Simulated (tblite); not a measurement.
# C6H10ClF: saddle-point search

- system: C6H10ClF
- method: GFN2-xTB saddle search (eigenvector following) and harmonic vibrations, gas phase (tblite 0.8.0)

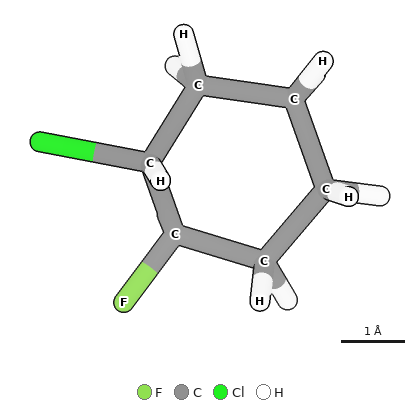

Figure 1. The input geometry (stick view, seen at a tilt).

The input:
```
{"job": {"xc": "GFN2-xTB", "basis": "xTB", "kind": "saddle"}, "charge": 0, "multiplicity": 1}
F     -2.450582    -0.943171     0.709437
C     -1.165148    -0.441671     0.680079
C     -1.214286     0.915090    -0.016966
C      0.140060     1.425907    -0.541501
C      1.397524     0.593225    -0.222206
C      1.191117    -0.895210     0.118877
C     -0.237701    -1.370351    -0.086932
Cl    -0.382732    -3.048135     0.525575
H     -0.847948    -0.368312     1.727132
H     -1.663537     1.639843     0.662244
H     -1.900797     0.795791    -0.857773
H      0.063753     1.529726    -1.623925
H      0.305602     2.428365    -0.146065
H      2.054196     0.663514    -1.089913
H      1.929135     1.057506     0.608018
H      1.439923    -1.063882     1.168715
H      1.864551    -1.513305    -0.474462
H     -0.523130    -1.404929    -1.140334
```

The first line tells a small driver script what to run in tblite; the rest is the geometry in Å.

Command:
```bash
OMP_NUM_THREADS=1 python <driver script> task.json out
```

Log:
```
step      E/eV     max force
  0    -741.23109   0.0560
  1    -741.22206   0.0861
  2    -741.21784   0.1870
  3    -741.22029   0.0387
  4    -741.21932   0.0551
  5    -741.22110   0.0466
  6    -741.22461   0.0295
  7    -741.22940   0.0795
  8    -741.22667   0.0132
  9    -741.22970   0.0264
 10    -741.23307   0.0294
 11    -741.23682   0.0209
 12    -741.24227   0.0471
 13    -741.23903   0.0143
 14    -741.24222   0.0209
 15    -741.24554   0.0251
 16    -741.24899   0.0188
 17    -741.25386   0.0353
 18    -741.25883   0.0413
 19    -741.26380   0.0441
 20    -741.26871   0.0424
 21    -741.27539   0.0400
 22    -741.28228   0.0989
 23    -741.27849   0.0174
 24    -741.28255   0.0303
 25    -741.28654   0.0346
 26    -741.29050   0.0216
 27    -741.29575   0.0576
 28    -741.29269   0.0147
 29    -741.29571   0.0229
 30    -741.29874   0.0238
 31    -741.30180   0.0168
 32    -741.30607   0.0345
 33    -741.31048   0.0377
 34    -741.31500   0.0334
 35    -741.32136   0.0536
 36    -741.32828   0.0324
 37    -741.33575   0.0747
 38    -741.33153   0.0165
 39    -741.33593   0.0271
 40    -741.34033   0.0326
 41    -741.34468   0.0228
 42    -741.35033   0.0485
 43    -741.34706   0.0165
 44    -741.35026   0.0216
 45    -741.35333   0.0241
 46    -741.35626   0.0165
 47    -741.35997   0.0314
 48    -741.36331   0.0355
 49    -741.36621   0.0372
 50    -741.36867   0.0338
 51    -741.37136   0.0299
 52    -741.37300   0.0712
 53    -741.37241   0.0081
 54    -741.37343   0.0210
 55    -741.37418   0.0234
 56    -741.37473   0.0119
 57    -741.37495   0.0238
 58    -741.37506   0.0065
 59    -741.37509   0.0045
 60    -741.37509   0.0017
lowest wavenumbers (cm-1): -100.3 31.6 241.2 246.5 325.1 376.8
```

Trajectory as extended XYZ (Å, eV, eV/Å), 12 frames, from step=0 to step=60:
```
18
Properties=species:S:1:pos:R:3:forces:R:3 step=0 energy=-741.23109
F    -2.4506   -0.9432    0.7094    0.0040  -0.0070   0.0020
C    -1.1651   -0.4417    0.6801   -0.0090   0.0020  -0.0230
C    -1.2143    0.9151   -0.0170    0.0130  -0.0020   0.0100
C     0.1401    1.4259   -0.5415   -0.0010  -0.0050   0.0070
C     1.3975    0.5932   -0.2222    0.0010  -0.0050  -0.0190
C     1.1911   -0.8952    0.1189   -0.0130   0.0100   0.0090
C    -0.2377   -1.3704   -0.0869    0.0050   0.0090   0.0110
Cl   -0.3827   -3.0481    0.5256    0.0020   0.0050  -0.0050
H    -0.8479   -0.3683    1.7271    0.0070  -0.0070   0.0100
H    -1.6635    1.6398    0.6622    0.0130  -0.0060   0.0250
H    -1.9008    0.7958   -0.8578   -0.0200   0.0160   0.0100
H     0.0638    1.5297   -1.6239   -0.0090  -0.0430  -0.0180
H     0.3056    2.4284   -0.1461   -0.0010   0.0270  -0.0490
H     2.0542    0.6635   -1.0899    0.0370   0.0180   0.0230
H     1.9291    1.0575    0.6080   -0.0250   0.0010   0.0380
H     1.4399   -1.0639    1.1687    0.0050  -0.0090  -0.0060
H     1.8646   -1.5133   -0.4745   -0.0120  -0.0140  -0.0150
H    -0.5231   -1.4049   -1.1403    0.0030   0.0090  -0.0090
18
Properties=species:S:1:pos:R:3:forces:R:3 step=5 energy=-741.22110
F    -2.4735   -0.9754    0.5907    0.0180   0.0070  -0.0060
C    -1.1893   -0.4710    0.6505   -0.0080   0.0000   0.0030
C    -1.2079    0.9162    0.0107   -0.0110  -0.0050   0.0060
C     0.1452    1.4432   -0.5067    0.0100  -0.0050  -0.0020
C     1.4053    0.5716   -0.3066    0.0270  -0.0030   0.0010
C     1.1872   -0.8680    0.1866    0.0210   0.0050   0.0070
C    -0.2173   -1.3737   -0.0900    0.0040   0.0020   0.0050
Cl   -0.3601   -3.0584    0.5018    0.0010   0.0000  -0.0030
H    -0.9313   -0.4397    1.7170   -0.0090  -0.0050  -0.0170
H    -1.6384    1.6176    0.7264    0.0070  -0.0080  -0.0010
H    -1.9059    0.8477   -0.8269    0.0040   0.0050   0.0140
H     0.0357    1.6298   -1.5754    0.0000  -0.0010  -0.0020
H     0.3311    2.4133   -0.0454    0.0030   0.0030  -0.0010
H     1.9367    0.5361   -1.2599   -0.0260  -0.0070   0.0380
H     2.0714    1.0657    0.4032   -0.0210  -0.0190  -0.0340
H     1.3506   -0.9232    1.2662   -0.0070   0.0090  -0.0330
H     1.9125   -1.5325   -0.2859   -0.0180   0.0220   0.0200
H    -0.4522   -1.3993   -1.1564    0.0040   0.0020   0.0050
18
Properties=species:S:1:pos:R:3:forces:R:3 step=10 energy=-741.23307
F    -2.4895   -0.9986    0.4352    0.0210   0.0080  -0.0090
C    -1.2129   -0.5007    0.6133   -0.0120   0.0010   0.0020
C    -1.1909    0.9295    0.0663   -0.0150  -0.0010   0.0060
C     0.1464    1.4385   -0.5114    0.0010  -0.0020  -0.0030
C     1.4055    0.5574   -0.3560    0.0170  -0.0040  -0.0040
C     1.1857   -0.8363    0.2419    0.0120   0.0050   0.0060
C    -0.1928   -1.3744   -0.0957    0.0020   0.0020   0.0050
Cl   -0.3313   -3.0657    0.4780    0.0020   0.0000  -0.0010
H    -1.0328   -0.5334    1.6960   -0.0120  -0.0060  -0.0210
H    -1.5374    1.6001    0.8539    0.0140  -0.0150  -0.0060
H    -1.9433    0.9562   -0.7256    0.0110   0.0070   0.0240
H    -0.0026    1.6151   -1.5771   -0.0020  -0.0010   0.0020
H     0.3533    2.4124   -0.0673    0.0010  -0.0010  -0.0010
H     1.8573    0.4416   -1.3430   -0.0160  -0.0050   0.0210
H     2.1368    1.0758    0.2661   -0.0120  -0.0120  -0.0240
H     1.2788   -0.8043    1.3301   -0.0060   0.0080  -0.0180
H     1.9502   -1.5183   -0.1331   -0.0100   0.0140   0.0160
H    -0.3806   -1.3950   -1.1714    0.0050   0.0000   0.0040
18
Properties=species:S:1:pos:R:3:forces:R:3 step=16 energy=-741.24899
F    -2.4937   -1.0117    0.2725    0.0070   0.0020  -0.0140
C    -1.2353   -0.5255    0.5719   -0.0050  -0.0020  -0.0020
C    -1.1735    0.9364    0.1091   -0.0020   0.0000   0.0050
C     0.1506    1.4426   -0.5031    0.0020   0.0000   0.0000
C     1.3989    0.5392   -0.4105    0.0050  -0.0010  -0.0060
C     1.1837   -0.8032    0.2871    0.0030   0.0040   0.0040
C    -0.1686   -1.3801   -0.0890    0.0010   0.0000   0.0030
Cl   -0.2967   -3.0686    0.4954    0.0030   0.0000   0.0030
H    -1.1410   -0.6111    1.6623   -0.0120  -0.0060  -0.0100
H    -1.4526    1.5685    0.9525    0.0090  -0.0060   0.0060
H    -1.9609    1.0451   -0.6395    0.0020   0.0080   0.0120
H    -0.0291    1.6488   -1.5586   -0.0020   0.0030   0.0030
H     0.3811    2.4021   -0.0397    0.0030  -0.0020   0.0020
H     1.7572    0.3429   -1.4224   -0.0120  -0.0070   0.0030
H     2.1962    1.0695    0.1119   -0.0020  -0.0050  -0.0180
H     1.2218   -0.6867    1.3723   -0.0050   0.0100  -0.0030
H     1.9770   -1.4936   -0.0013   -0.0010   0.0060   0.0120
H    -0.3151   -1.4147   -1.1709    0.0060  -0.0030   0.0020
18
Properties=species:S:1:pos:R:3:forces:R:3 step=21 energy=-741.27539
F    -2.4739   -1.0160    0.0048    0.0370   0.0150  -0.0030
C    -1.2667   -0.5549    0.5001   -0.0180  -0.0060   0.0020
C    -1.1490    0.9418    0.1596   -0.0120  -0.0040   0.0070
C     0.1616    1.4587   -0.4745    0.0090   0.0040  -0.0040
C     1.3760    0.5101   -0.4946    0.0140   0.0030  -0.0120
C     1.1847   -0.7541    0.3350    0.0060   0.0080  -0.0010
C    -0.1326   -1.3960   -0.0594   -0.0070   0.0000   0.0070
Cl   -0.2390   -3.0601    0.5971    0.0030   0.0050   0.0060
H    -1.3222   -0.7066    1.5867   -0.0130  -0.0010  -0.0350
H    -1.3474    1.5053    1.0720    0.0070  -0.0130  -0.0050
H    -1.9704    1.1577   -0.5263    0.0090   0.0020   0.0170
H    -0.0488    1.7521   -1.5037    0.0030   0.0030   0.0130
H     0.4380    2.3712    0.0551    0.0030  -0.0120  -0.0010
H     1.5793    0.2087   -1.5249   -0.0160   0.0040   0.0270
H     2.2594    1.0396   -0.1335   -0.0240  -0.0170  -0.0250
H     1.1687   -0.5252    1.4026   -0.0020   0.0060  -0.0120
H     2.0084   -1.4441    0.1484   -0.0040   0.0080   0.0080
H    -0.2262   -1.4883   -1.1444    0.0050  -0.0050   0.0100
18
Properties=species:S:1:pos:R:3:forces:R:3 step=27 energy=-741.29575
F    -2.4232   -1.0049   -0.2351    0.0520   0.0210   0.0130
C    -1.2890   -0.5704    0.4323   -0.0240  -0.0150   0.0030
C    -1.1340    0.9439    0.1885   -0.0120  -0.0060   0.0070
C     0.1748    1.4789   -0.4343    0.0150   0.0100  -0.0070
C     1.3439    0.4894   -0.5630    0.0100   0.0080  -0.0160
C     1.1933   -0.7200    0.3503    0.0010   0.0060  -0.0060
C    -0.1049   -1.4146   -0.0151   -0.0160  -0.0030   0.0020
Cl   -0.1932   -3.0298    0.7596    0.0030   0.0170   0.0040
H    -1.4892   -0.7634    1.4953   -0.0070   0.0030  -0.0520
H    -1.2924    1.4456    1.1438    0.0030  -0.0120  -0.0060
H    -1.9678    1.2286   -0.4555    0.0070  -0.0010   0.0120
H    -0.0441    1.8748   -1.4271    0.0070  -0.0020   0.0260
H     0.4986    2.3252    0.1740    0.0000  -0.0230  -0.0100
H     1.4116    0.1294   -1.5928   -0.0120   0.0110   0.0320
H     2.2801    1.0031   -0.3366   -0.0320  -0.0180  -0.0190
H     1.1685   -0.4203    1.3996    0.0000   0.0030  -0.0100
H     2.0322   -1.4022    0.2085   -0.0010   0.0040   0.0030
H    -0.1652   -1.5933   -1.0925    0.0050  -0.0040   0.0230
18
Properties=species:S:1:pos:R:3:forces:R:3 step=32 energy=-741.30607
F    -2.3850   -0.9957   -0.3508    0.0320   0.0120   0.0040
C    -1.2972   -0.5751    0.3979   -0.0140  -0.0110  -0.0010
C    -1.1299    0.9445    0.1974   -0.0040  -0.0040   0.0040
C     0.1828    1.4895   -0.4075    0.0100   0.0090  -0.0020
C     1.3236    0.4810   -0.5957    0.0020   0.0060  -0.0120
C     1.2005   -0.7069    0.3491    0.0000   0.0030  -0.0040
C    -0.0927   -1.4241    0.0123   -0.0090  -0.0040   0.0010
Cl   -0.1734   -3.0025    0.8607    0.0020   0.0150   0.0070
H    -1.5705   -0.7837    1.4408   -0.0060   0.0010  -0.0340
H    -1.2831    1.4182    1.1674    0.0020  -0.0070  -0.0010
H    -1.9634    1.2528   -0.4355    0.0020   0.0020   0.0060
H    -0.0330    1.9443   -1.3753    0.0050   0.0000   0.0210
H     0.5323    2.2916    0.2448    0.0000  -0.0180  -0.0050
H     1.3227    0.1034   -1.6209   -0.0100   0.0060   0.0170
H     2.2788    0.9833   -0.4342   -0.0190  -0.0110  -0.0140
H     1.1840   -0.3800    1.3902    0.0020   0.0040  -0.0050
H     2.0439   -1.3848    0.2152    0.0010   0.0020   0.0010
H    -0.1405   -1.6558   -1.0558    0.0040  -0.0050   0.0190
18
Properties=species:S:1:pos:R:3:forces:R:3 step=38 energy=-741.33153
F    -2.2798   -0.9751   -0.5812    0.0110   0.0030  -0.0100
C    -1.3073   -0.5807    0.3255   -0.0020  -0.0030  -0.0040
C    -1.1290    0.9460    0.2030    0.0000   0.0010   0.0000
C     0.2043    1.5098   -0.3327    0.0030   0.0050   0.0030
C     1.2710    0.4673   -0.6642   -0.0030   0.0020  -0.0050
C     1.2213   -0.6866    0.3287    0.0000   0.0000  -0.0030
C    -0.0692   -1.4421    0.0784    0.0000  -0.0020   0.0030
Cl   -0.1351   -2.9094    1.1085    0.0020   0.0100   0.0130
H    -1.7294   -0.8164    1.3103   -0.0080  -0.0020  -0.0120
H    -1.3093    1.3741    1.1893   -0.0020  -0.0030   0.0000
H    -1.9449    1.2828   -0.4382    0.0020   0.0010   0.0000
H     0.0116    2.1078   -1.2243    0.0040   0.0050   0.0150
H     0.6101    2.1853    0.4224    0.0020  -0.0120   0.0050
H     1.1170    0.0726   -1.6706   -0.0110   0.0010   0.0020
H     2.2534    0.9409   -0.6415   -0.0060  -0.0040  -0.0110
H     1.2461   -0.3144    1.3542    0.0040   0.0030  -0.0040
H     2.0687   -1.3578    0.1859    0.0010   0.0010  -0.0030
H    -0.0995   -1.8042   -0.9535    0.0020  -0.0080   0.0110
18
Properties=species:S:1:pos:R:3:forces:R:3 step=43 energy=-741.34706
F    -2.2125   -0.9671   -0.6908    0.0080   0.0010  -0.0090
C    -1.3085   -0.5814    0.2893   -0.0010  -0.0010  -0.0030
C    -1.1337    0.9476    0.1960    0.0000   0.0010  -0.0010
C     0.2180    1.5172   -0.2803    0.0020   0.0030   0.0040
C     1.2381    0.4641   -0.6993   -0.0030   0.0010  -0.0040
C     1.2360   -0.6813    0.3052    0.0010   0.0000  -0.0030
C    -0.0580   -1.4492    0.1183    0.0000  -0.0020   0.0030
Cl   -0.1150   -2.8332    1.2584    0.0020   0.0100   0.0130
H    -1.8030   -0.8285    1.2366   -0.0060  -0.0010  -0.0090
H    -1.3546    1.3641    1.1789   -0.0040  -0.0010  -0.0020
H    -1.9254    1.2864   -0.4739    0.0030   0.0000  -0.0030
H     0.0492    2.2010   -1.1131    0.0040   0.0050   0.0140
H     0.6506    2.1023    0.5334    0.0010  -0.0100   0.0060
H     0.9997    0.0731   -1.6904   -0.0100   0.0020   0.0010
H     2.2268    0.9218   -0.7493   -0.0040  -0.0020  -0.0090
H     1.2999   -0.2942    1.3236    0.0060   0.0010  -0.0040
H     2.0800   -1.3516    0.1396    0.0010   0.0000  -0.0050
H    -0.0876   -1.8910   -0.8823    0.0010  -0.0070   0.0100
18
Properties=species:S:1:pos:R:3:forces:R:3 step=49 energy=-741.36621
F    -2.1098   -0.9650   -0.8243    0.0080   0.0010   0.0020
C    -1.3076   -0.5800    0.2437   -0.0010  -0.0070  -0.0030
C    -1.1471    0.9513    0.1713   -0.0020   0.0160  -0.0010
C     0.2362    1.5202   -0.1904    0.0010   0.0170   0.0030
C     1.1901    0.4695   -0.7413   -0.0040   0.0080   0.0010
C     1.2618   -0.6850    0.2509   -0.0020  -0.0070   0.0010
C    -0.0454   -1.4536    0.1813    0.0030  -0.0100  -0.0030
Cl   -0.0839   -2.6796    1.4921    0.0010   0.0220  -0.0090
H    -1.8924   -0.8398    1.1341    0.0010  -0.0010  -0.0080
H    -1.4577    1.3703    1.1291    0.0020  -0.0050  -0.0170
H    -1.8785    1.2783   -0.5705    0.0160  -0.0030   0.0090
H     0.1148    2.3266   -0.9161    0.0050  -0.0200   0.0310
H     0.6908    1.9536    0.7041   -0.0150  -0.0200  -0.0230
H     0.8410    0.1036   -1.7089   -0.0010   0.0050   0.0100
H     2.1780    0.9098   -0.8808   -0.0060  -0.0010  -0.0030
H     1.4141   -0.2972    1.2604    0.0030  -0.0050  -0.0160
H     2.0860   -1.3608    0.0187   -0.0090   0.0050  -0.0020
H    -0.0904   -2.0221   -0.7534    0.0000   0.0050   0.0270
18
Properties=species:S:1:pos:R:3:forces:R:3 step=54 energy=-741.37343
F    -2.0452   -0.9757   -0.8919    0.0050   0.0010   0.0040
C    -1.3077   -0.5781    0.2188    0.0000  -0.0050  -0.0020
C    -1.1604    0.9534    0.1414   -0.0010   0.0100  -0.0010
C     0.2441    1.5143   -0.1200    0.0000   0.0090   0.0040
C     1.1622    0.4838   -0.7603   -0.0020   0.0030   0.0030
C     1.2803   -0.6974    0.1952    0.0000  -0.0060   0.0040
C    -0.0404   -1.4507    0.2281    0.0030  -0.0090  -0.0020
Cl   -0.0577   -2.5329    1.6603    0.0000   0.0140  -0.0120
H    -1.9397   -0.8424    1.0747    0.0020   0.0000  -0.0040
H    -1.5500    1.3875    1.0628    0.0030  -0.0040  -0.0110
H    -1.8270    1.2633   -0.6660    0.0090  -0.0020   0.0080
H     0.1624    2.3972   -0.7561    0.0020  -0.0150   0.0140
H     0.6932    1.8319    0.8241   -0.0090  -0.0070  -0.0160
H     0.7567    0.1525   -1.7179    0.0010   0.0020   0.0050
H     2.1454    0.9209   -0.9375   -0.0020   0.0000   0.0000
H     1.5218   -0.3303    1.1953   -0.0010  -0.0050  -0.0140
H     2.0722   -1.3824   -0.1116   -0.0090   0.0060   0.0010
H    -0.1104   -2.1148   -0.6394    0.0010   0.0090   0.0190
18
Properties=species:S:1:pos:R:3:forces:R:3 step=60 energy=-741.37509
F    -2.0099   -0.9978   -0.9202    0.0000   0.0000   0.0000
C    -1.3095   -0.5766    0.2062    0.0000   0.0000   0.0000
C    -1.1725    0.9537    0.1061    0.0000   0.0000   0.0000
C     0.2462    1.5041   -0.0588    0.0000  -0.0010   0.0000
C     1.1467    0.5028   -0.7665    0.0000   0.0000   0.0000
C     1.2933   -0.7129    0.1397    0.0000   0.0000   0.0000
C    -0.0383   -1.4438    0.2657    0.0000   0.0000   0.0000
Cl   -0.0312   -2.3940    1.7882    0.0000   0.0010  -0.0010
H    -1.9636   -0.8371    1.0464    0.0000   0.0000   0.0000
H    -1.6359    1.4096    0.9811    0.0000   0.0000   0.0000
H    -1.7684    1.2410   -0.7625    0.0000   0.0000   0.0000
H     0.1993    2.4409   -0.6154    0.0000   0.0010   0.0000
H     0.6750    1.7244    0.9210    0.0000   0.0000   0.0010
H     0.7121    0.2116   -1.7242    0.0000   0.0000   0.0000
H     2.1266    0.9429   -0.9536    0.0000   0.0000   0.0000
H     1.6223   -0.3795    1.1262    0.0000   0.0000  -0.0010
H     2.0429   -1.4062   -0.2444   -0.0010   0.0010   0.0010
H    -0.1351   -2.1831   -0.5349    0.0000   0.0000   0.0010
```

Summary:

| quantity | value |
| --- | --- |
| outcome | converged |
| total energy | −741.3751 eV |
| point group | C1 |
| hardware | 1 CPU thread, shared host |
| wall time | 18 s |
| peak memory | 0.2 GiB |

Hardware: one thread of Intel Xeon at 2.6 GHz. The machine was shared with other jobs.
